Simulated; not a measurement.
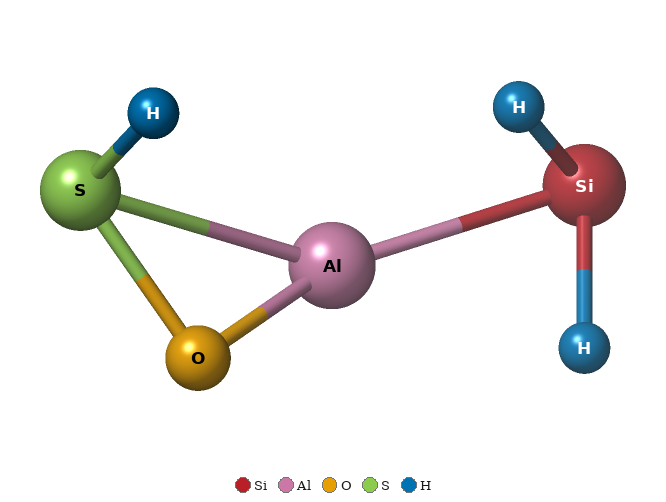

A ball-and-stick model of a molecule. Every bond is drawn as one stick, whatever its order.

What is the molecular formula?

AlH3OSSi, 7 atoms: 1 aluminium, 3 hydrogen, 1 oxygen, 1 sulfur and 1 silicon.

How many atoms are distinct by symmetry?

7: 1 Si, 1 Al, 1 O, 1 S, 1 H, 1 H, 1 H.

Which point group does it belong to?

C1.

More results for the same structure follow; atom numbers are the same in all pictures, views and colours differ. The computed structure is the end point of a PBE0-D4/def2-TZVP optimisation. No frequency run is at hand to confirm it as a minimum.

### Shape

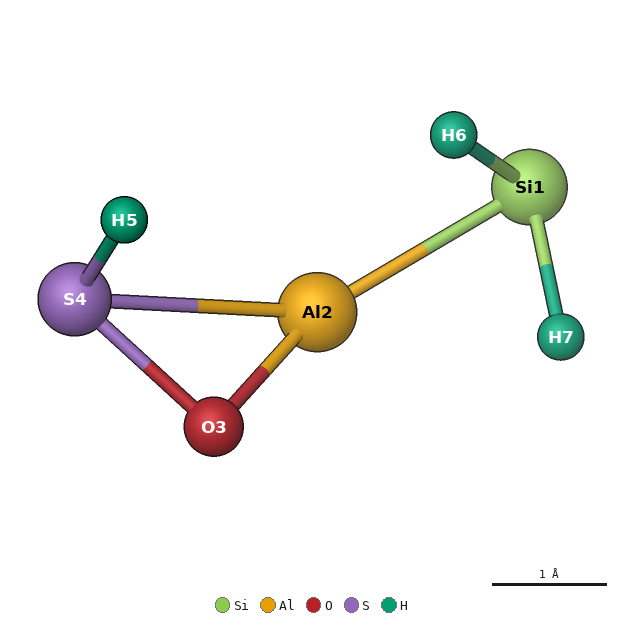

The atoms are numbered. No frequency run is at hand to confirm it as a minimum.

List the bonds and their lengths.

```json
{"bond": "Si1–Al2", "length (Å)": "2.293"}
{"bond": "Si1–H6", "length (Å)": "1.592"}
{"bond": "Si1–H7", "length (Å)": "1.573"}
{"bond": "Al2–O3", "length (Å)": "1.755"}
{"bond": "Al2–S4", "length (Å)": "2.475"}
{"bond": "O3–S4", "length (Å)": "1.663"}
{"bond": "S4–H5", "length (Å)": "1.353"}
```

### Electronic properties

No frequency run is at hand to confirm it as a minimum. Method: RKS PBE0-D4/def2-TZVPP.

What is the LUMO energy (Kohn–Sham orbital)?

−2.07 eV.

Estimate the dispersion correction.

−14.6 kJ/mol.

Estimate the HOMO energy (Kohn–Sham orbital).

−6.89 eV.

### Charges

The questions are on Mulliken charges. No frequency run is at hand to confirm it as a minimum. Properties computed with RKS PBE0-D4/def2-TZVP.

Give the Mulliken charges atom by atom.

```json
{"atom": "Si1", "value (e)": "−0.22"}
{"atom": "Al2", "value (e)": "0.34"}
{"atom": "O3", "value (e)": "−0.34"}
{"atom": "S4", "value (e)": "0.01"}
{"atom": "H5", "value (e)": "0.17"}
{"atom": "H6", "value (e)": "0.01"}
{"atom": "H7", "value (e)": "0.02"}
```

### Dipole moment

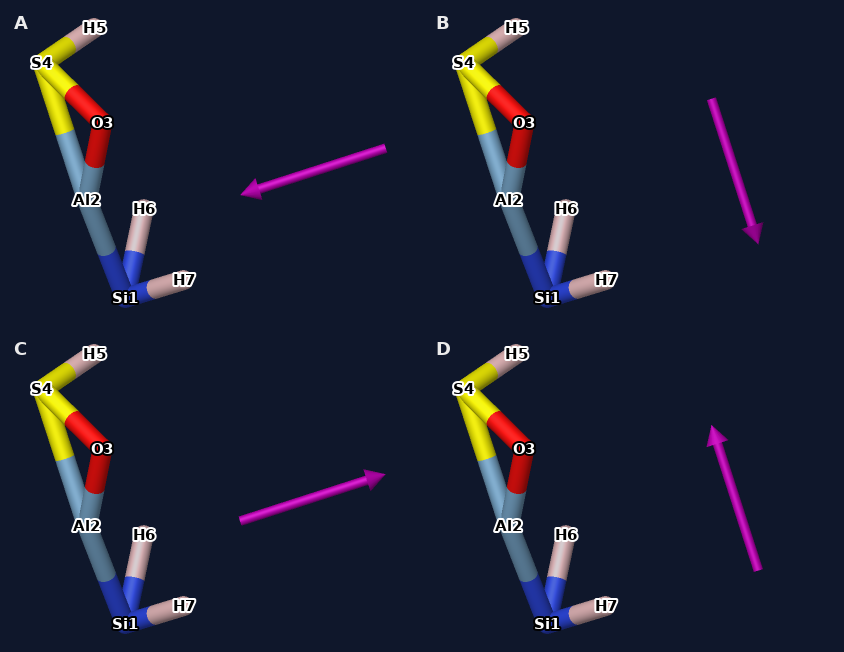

The same molecule four times, each with an arrow. No frequency run is at hand to confirm it as a minimum. Properties computed with RKS PBE0-D4/def2-TZVP.

Which arrow points along the dipole moment, from the negative to the positive end?

D. The dipole moment is 2.12 D; it points from the side of Si1, H7 to the side of H5 (the outermost atoms at the two ends).

Mulliken values depend strongly on the basis set and can even reverse the polarity of a bond.

Wall time of the runs with 7 atoms in the input: PBE0-D4/def2-TZVPP, 2.3 s; PBE0-D4/def2-TZVP, 23 s. They ran on 2 threads of Intel Xeon 6975P-C. Launch command: `dft run in.yaml --threads 2 --pin off --events-out ev --progress --plain --max-ram 4352MiB`. Each time covers all that its run computed. The hosts were shared, and the program was a development build.
